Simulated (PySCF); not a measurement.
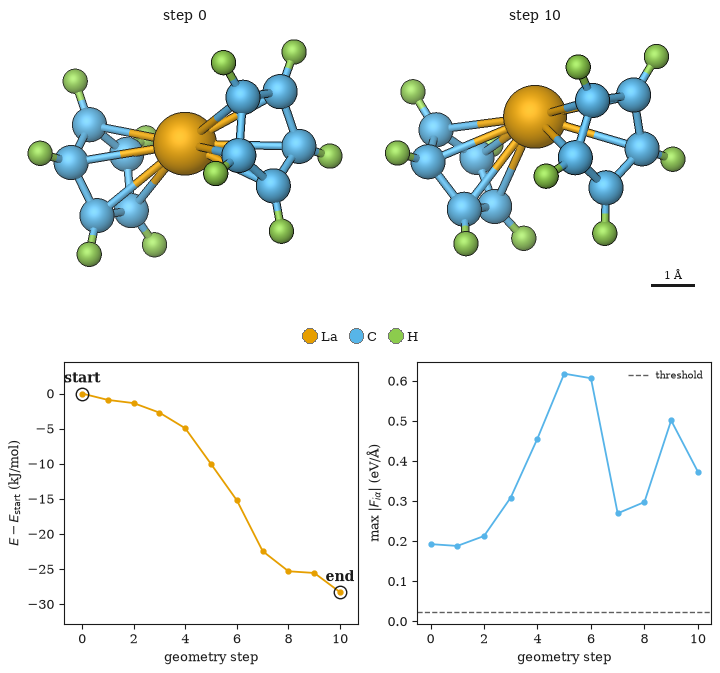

First and last geometry of a relaxation of C10H10La (charge +1), with the history of the run. A ball-and-stick model, seen from a free direction.

The start is a saddle point found before, displaced along its imaginary mode.

Computed with RKS PBE0, La lcecp-1-SVP with ECP46, C def2-SVP, H def2-SVP; non-relativistic Hamiltonian with scalar-relativistic core potentials; density fitting in PySCF. 

Did the run converge, and what did it change?

Answer. The run was cut off at its time limit before the relaxation converged, so the last structure is only a point on the way. The energy falls by 28.3 kJ/mol in 10 geometry steps. Largest force component: 0.19 eV/Å at the start, 0.37 eV/Å at the end. The largest moves after the best rigid fit, 0.83 Å, are those of H atoms. By element the largest moves are H 0.83 Å, La 0.67 Å, C 0.54 Å. Among the contacts that change: C–La 2.787 → 2.754 Å, C–La 2.804 → 2.771 Å. The run took 13 min on 4 threads of Intel(R) Xeon(R) 6975P-C (Granite Rapids), on a shared host, peak memory 5.8 GiB.
